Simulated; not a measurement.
**Geometry relaxation, with input and output: AlBH4ClO2F (part 1 of 2)**

System: AlBH4ClO2F.
Method: RKS PBE0-D4/def2-SVP.

The input holds or restrains some coordinates. It belongs to a series of runs on one base structure; here: pulled along the bonds that form and break, towards end B. Figures and captions count atoms from 1; the log counts them from 0 in places.

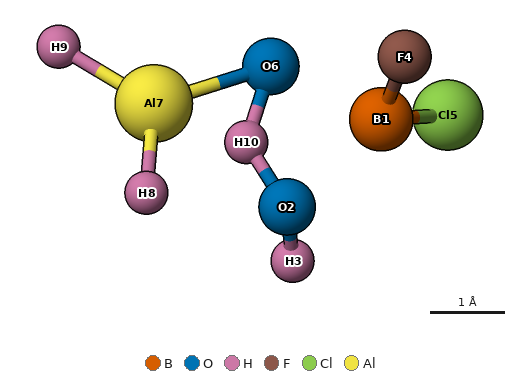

**Figure 1.** The input geometry (ball-and-stick view, seen at a tilt; atoms are numbered from 1 in the order of the input). Sticks mark near contacts. Bond lengths as drawn: Al–H 1.56 Å, Al–O 1.78 Å, B–Cl 1.86 Å, B–F 1.32 Å and H–O 1.01 to 1.12 Å.

Key numbers

| quantity | value |
| --- | --- |
| outcome | converged under the restraints of the input |
| total energy | −26650.5308 eV |
| mean-field energy | −26650.3424 eV |
| largest force (length of the vector) at the end, held atoms and coordinates included | 1.281 eV/Å |
| hardware | 4 threads of Arm Neoverse V1, 24 GiB of memory available, shared host |
| wall time | 45 s (CPU time 2.8 min) |
| peak memory | 0.27 GiB |

Input file
```yaml
crystal:
  periodic: [false, false, false]
  atoms:
    - { symbol: B, position_ang: [0.0, 0.0, 0.0] }
    - { symbol: O, position_ang: [0.0, 0.0, 1.76] }
    - { symbol: H, position_ang: [-0.9095, -0.2814, 2.0971] }
    - { symbol: F, position_ang: [1.1431, 0.0, -0.66] }
    - { symbol: Cl, position_ang: [-1.6108, 0.0, -0.93] }
    - { symbol: O, position_ang: [0.0766, 1.621, 0.5392] }
    - { symbol: Al, position_ang: [0.7098, 2.1426, 2.1189] }
    - { symbol: H, position_ang: [1.2046, 1.0815, 3.1499] }
    - { symbol: H, position_ang: [0.7698, 3.6608, 2.4724] }
    - { symbol: H, position_ang: [0.0506, 1.0697, 1.5173] }
basis:
  gaussian: { orbitals: def2-SVP }
hamiltonian:
  xc: pbe0
  dispersion: d4
relax:
  f_tol: 0.15
  max_steps: 25
  restrain:
    - { distance: [0, 5], at: 1.41, k: 30.0 }
    - { distance: [9, 1], at: 1.01, k: 30.0 }
    - { distance: [0, 1], at: 2.61, k: 30.0 }
    - { distance: [9, 5], at: 2.21, k: 30.0 }
output:
  orbitals: {}
```

Launched with:
```bash
dft run input.yaml --threads 4 --pin off --max-ram 5120MiB --backend cpu --events-out ev --progress --plain --runs-dir out
```

What the program printed
```
The last accepted step is kept in [file] (removed where the run ends without a failure and the disk answers)
Engine: dft, aarch64-unknown-linux-gnu
Functional definition: PBE0
  parameter a = 0.25
  parameter kappa = 0.804
  parameter beta = 0.06672455060314922
  exchange = (1 - a)*pbe_x(kappa = kappa, mu = beta*pi^2/3) + a*exact_x
  correlation = pbe_c(beta = beta)
1150 factors; integrals over basis functions are off by at most 5.7e-4 eV
mean field evaluation 1: about -26637.4770 eV, gradient 6.2e1 eV
mean field evaluation 2: about -26618.8475 eV, gradient 1.1e2 eV
mean field evaluation 4: about -26644.2858 eV, gradient 7.9e0 eV
mean field evaluation 8: about -26644.4537 eV, gradient 5.6e-1 eV
mean field evaluation 16: about -26644.4544 eV, gradient 2.3e-5 eV
mean field -26644.45435569 eV, -979.1656373116 hartree, gradient 2.2e-5 eV, S^2 0.000000; 0 other end points of the search recorded, 0 dependent functions left out
the calculation of the forces begins
reference -26644.45438618 eV, -979.1656384323 hartree; 32, 32 occupied and 80, 80 virtual orbitals, 1150 factors
relax step   1: F+E_penalty+E_count = -26644.65060544 eV  Δ(F+E_penalty+E_count) = +0.000e0 eV  max|allowed force component| = 7.692e0 eV/Å  E_restraint = 30.02542048 eV  max|allowed force component, restraints' pulls added| = 3.174e1 eV/Å  Δτ_max = 0.0000 Å  (28 SCF iters, accepted)
  distance B 0 - O 5 = 1.7100 Å
  distance H 9 - O 1 = 1.0981 Å
  distance B 0 - O 1 = 1.7600 Å
  distance H 9 - O 5 = 1.1231 Å
these checks for a lower state are left out or cut short: starts, cluster_reference, orbital_swaps, neighbouring_geometries, increment
1150 factors; integrals over basis functions are off by at most 5.7e-4 eV
mean field -26645.79184602 eV, -979.2147891748 hartree, gradient 1.7e-5 eV, S^2 0.000000; 0 other end points of the search recorded, 0 dependent functions left out
[... from here on the field's lines of each further geometry are left out, up to the last ...]
relax step   2: F+E_penalty+E_count = -26645.99002211 eV  Δ(F+E_penalty+E_count) = -1.339e0 eV  max|allowed force component| = 5.586e0 eV/Å  E_restraint = 14.47764834 eV  max|allowed force component, restraints' pulls added| = 2.006e1 eV/Å  Δτ_max = 0.1947 Å  (37 SCF iters, accepted)
relax step   3: F+E_penalty+E_count = -26647.04126519 eV  Δ(F+E_penalty+E_count) = -1.051e0 eV  max|allowed force component| = 5.566e0 eV/Å  E_restraint = 5.23672757 eV  max|allowed force component, restraints' pulls added| = 1.071e1 eV/Å  Δτ_max = 0.1948 Å  (36 SCF iters, accepted)
relax step   4: F+E_penalty+E_count = -26648.03043553 eV  Δ(F+E_penalty+E_count) = -9.892e-1 eV  max|allowed force component| = 3.205e0 eV/Å  E_restraint = 0.77339144 eV  max|allowed force component, restraints' pulls added| = 4.603e0 eV/Å  Δτ_max = 0.1939 Å  (36 SCF iters, accepted)
relax step   5: F+E_penalty+E_count = -26649.17771747 eV  Δ(F+E_penalty+E_count) = -1.147e0 eV  max|allowed force component| = 2.392e0 eV/Å  E_restraint = 0.05901733 eV  max|allowed force component, restraints' pulls added| = 2.290e0 eV/Å  Δτ_max = 0.1948 Å  (30 SCF iters, accepted)
relax step   6: F+E_penalty+E_count = -26649.87564115 eV  Δ(F+E_penalty+E_count) = -6.979e-1 eV  max|allowed force component| = 1.466e0 eV/Å  E_restraint = 0.04974095 eV  max|allowed force component, restraints' pulls added| = 2.462e0 eV/Å  Δτ_max = 0.1946 Å  (29 SCF iters, accepted)
relax step   7: F+E_penalty+E_count = -26650.20884093 eV  Δ(F+E_penalty+E_count) = -3.332e-1 eV  max|allowed force component| = 1.316e0 eV/Å  E_restraint = 0.02498140 eV  max|allowed force component, restraints' pulls added| = 7.587e-1 eV/Å  Δτ_max = 0.1998 Å  (30 SCF iters, accepted)
relax step   8: F+E_penalty+E_count = -26650.36153382 eV  Δ(F+E_penalty+E_count) = -1.527e-1 eV  max|allowed force component| = 1.097e0 eV/Å  E_restraint = 0.03034926 eV  max|allowed force component, restraints' pulls added| = 4.679e-1 eV/Å  Δτ_max = 0.2000 Å  (28 SCF iters, accepted)
relax step   9: F+E_penalty+E_count = -26650.44442065 eV  Δ(F+E_penalty+E_count) = -8.289e-2 eV  max|allowed force component| = 9.866e-1 eV/Å  E_restraint = 0.03519172 eV  max|allowed force component, restraints' pulls added| = 1.138e-1 eV/Å  Δτ_max = 0.2000 Å  (30 SCF iters, accepted)
relax step  10: F+E_penalty+E_count = -26650.46792526 eV  Δ(F+E_penalty+E_count) = -2.350e-2 eV  max|allowed force component| = 1.344e0 eV/Å  E_restraint = 0.03418169 eV  max|allowed force component, restraints' pulls added| = 8.319e-1 eV/Å  Δτ_max = 0.1969 Å  (30 SCF iters, accepted)
relax step  11: F+E_penalty+E_count = -26650.47578777 eV  Δ(F+E_penalty+E_count) = -7.863e-3 eV  max|allowed force component| = 1.153e0 eV/Å  E_restraint = 0.03293416 eV  max|allowed force component, restraints' pulls added| = 6.589e-1 eV/Å  Δτ_max = 0.1510 Å  (30 SCF iters, accepted)
relax step  12: F+E_penalty+E_count = -26650.48372500 eV  Δ(F+E_penalty+E_count) = -7.937e-3 eV  max|allowed force component| = 1.190e0 eV/Å  E_restraint = 0.03232912 eV  max|allowed force component, restraints' pulls added| = 5.501e-1 eV/Å  Δτ_max = 0.0942 Å  (30 SCF iters, accepted)
relax step  13: F+E_penalty+E_count = -26650.48657563 eV  Δ(F+E_penalty+E_count) = -2.851e-3 eV  max|allowed force component| = 1.153e0 eV/Å  E_restraint = 0.03729367 eV  max|allowed force component, restraints' pulls added| = 7.915e-1 eV/Å  Δτ_max = 0.1119 Å  (30 SCF iters, rejected (line search))
relax step  14: F+E_penalty+E_count = -26650.49193338 eV  Δ(F+E_penalty+E_count) = -8.208e-3 eV  max|allowed force component| = 1.222e0 eV/Å  E_restraint = 0.03671957 eV  max|allowed force component, restraints' pulls added| = 3.846e-1 eV/Å  Δτ_max = 0.0560 Å  (31 SCF iters, accepted)
relax step  15: F+E_penalty+E_count = -26650.50161397 eV  Δ(F+E_penalty+E_count) = -9.681e-3 eV  max|allowed force component| = 9.679e-1 eV/Å  E_restraint = 0.04159278 eV  max|allowed force component, restraints' pulls added| = 2.942e-1 eV/Å  Δτ_max = 0.0295 Å  (31 SCF iters, accepted)
relax step  16: F+E_penalty+E_count = -26650.51099203 eV  Δ(F+E_penalty+E_count) = -9.378e-3 eV  max|allowed force component| = 9.736e-1 eV/Å  E_restraint = 0.04095871 eV  max|allowed force component, restraints' pulls added| = 6.835e-2 eV/Å  Δτ_max = 0.1500 Å  (30 SCF iters, accepted)
relax step  17: F+E_penalty+E_count = -26650.49270464 eV  Δ(F+E_penalty+E_count) = +1.829e-2 eV  max|allowed force component| = 1.578e0 eV/Å  E_restraint = 0.03191174 eV  max|allowed force component, restraints' pulls added| = 1.423e0 eV/Å  Δτ_max = 0.1951 Å  (29 SCF iters, rejected (line search))
relax step  18: F+E_penalty+E_count = -26650.50959125 eV  Δ(F+E_penalty+E_count) = +1.401e-3 eV  max|allowed force component| = 1.128e0 eV/Å  E_restraint = 0.03566487 eV  max|allowed force component, restraints' pulls added| = 4.693e-1 eV/Å  Δτ_max = 0.0972 Å  (30 SCF iters, accepted)
relax step  19: F+E_penalty+E_count = -26650.51437398 eV  Δ(F+E_penalty+E_count) = -4.783e-3 eV  max|allowed force component| = 1.082e0 eV/Å  E_restraint = 0.03633442 eV  max|allowed force component, restraints' pulls added| = 4.287e-1 eV/Å  Δτ_max = 0.0733 Å  (31 SCF iters, accepted)
relax step  20: F+E_penalty+E_count = -26650.52235772 eV  Δ(F+E_penalty+E_count) = -7.984e-3 eV  max|allowed force component| = 9.916e-1 eV/Å  E_restraint = 0.03857583 eV  max|allowed force component, restraints' pulls added| = 1.472e-1 eV/Å  Δτ_max = 0.1472 Å  (30 SCF iters, accepted)
relax step  21: F+E_penalty+E_count = -26650.51788571 eV  Δ(F+E_penalty+E_count) = +4.472e-3 eV  max|allowed force component| = 1.048e0 eV/Å  E_restraint = 0.03861962 eV  max|allowed force component, restraints' pulls added| = 3.334e-1 eV/Å  Δτ_max = 0.1959 Å  (31 SCF iters, rejected (line search))
the calculation of the forces begins
reference -26650.34236316 eV, -979.3820175954 hartree; 32, 32 occupied and 80, 80 virtual orbitals, 1151 factors
relax step  22: F+E_penalty+E_count = -26650.53079126 eV  Δ(F+E_penalty+E_count) = -8.434e-3 eV  max|allowed force component| = 9.366e-1 eV/Å  E_restraint = 0.04001045 eV  max|allowed force component, restraints' pulls added| = 1.400e-1 eV/Å  Δτ_max = 0.0950 Å  (31 SCF iters, accepted)
```

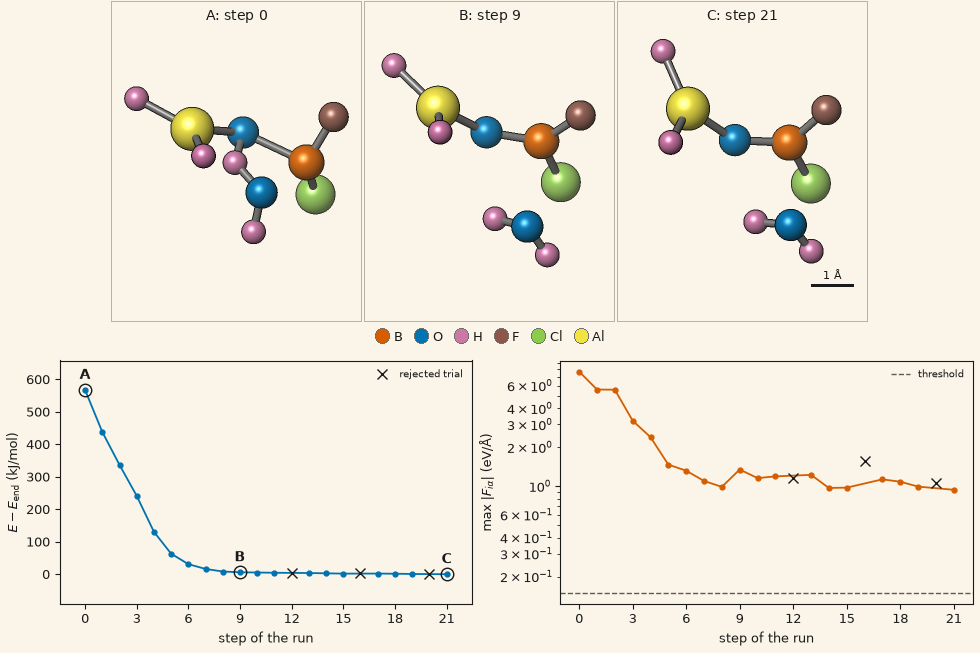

**Figure 2.** Frames of the restrained relaxation (ball-and-stick view, seen at a tilt) above the curves, on which the letters mark them (the first geometry is step 0 here and step 1 in the log).

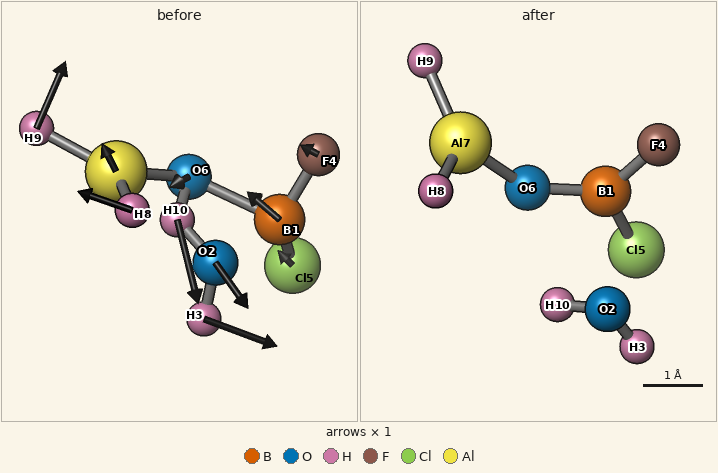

**Figure 3.** Before (left) and after (right) the restrained relaxation, at one scale (ball-and-stick view, seen at a tilt). The black arrows give the displacements, at true length. The largest move after the best rigid fit is that of H10, 1.50 Å. Largest moves by element: H 1.50 Å, O 0.99 Å, B 0.79 Å, Al 0.55 Å, Cl 0.37 Å, F 0.36 Å. Distances before and after: O6–H10 1.123 → 2.213 Å, B1–O6 1.710 → 1.367 Å, O2–H10 1.098 → 0.982 Å, B1–Cl5 1.860 → 1.771 Å. Bonds break: O6–H10 (1.12 → 2.21 Å). Among the angles that change: F4–B1–O6 96.8° → 121.5°, B1–O6–Al7 125.0° → 144.1°, Cl5–B1–O6 101.3° → 120.3°. Over 21 geometry steps the energy falls by 567.4 kJ/mol. The largest force component goes from 7.7 to 0.94 eV/Å. The line search rejected the trial steps at points 12, 16, 20 (counted from 0) and went back. (Atoms are counted from 1 in the order of the input.)

```
  distance B 0 - O 5 = 1.3668 Å
  distance H 9 - O 1 = 0.9822 Å
  distance B 0 - O 1 = 2.6060 Å
  distance H 9 - O 5 = 2.2134 Å
1151 factors; integrals over basis functions are off by at most 5.3e-4 eV
mean field -26650.34233152 eV, -979.3820164325 hartree, gradient 1.7e-5 eV, S^2 0.000000; 1 other end points of the search recorded, 0 dependent functions left out
the calculation of the forces begins
reference -26650.34236316 eV, -979.3820175954 hartree; 32, 32 occupied and 80, 80 virtual orbitals, 1151 factors
Total energy: -26650.53082290 eV, -979.3889433631 hartree
Atom 0 at    -0.027191     0.757999    -0.033965 Å, force     0.053437     0.871783     0.936581 eV/Å
Atom 1 at    -0.308826    -0.905608     1.952009 Å, force    -0.362371     0.763111     0.030227 eV/Å
Atom 2 at    -1.032175    -1.440882     1.603866 Å, force     0.029602     0.010629     0.011276 eV/Å
Atom 3 at     1.079754     0.278663    -0.582015 Å, force    -0.042843     0.005615     0.042468 eV/Å
```
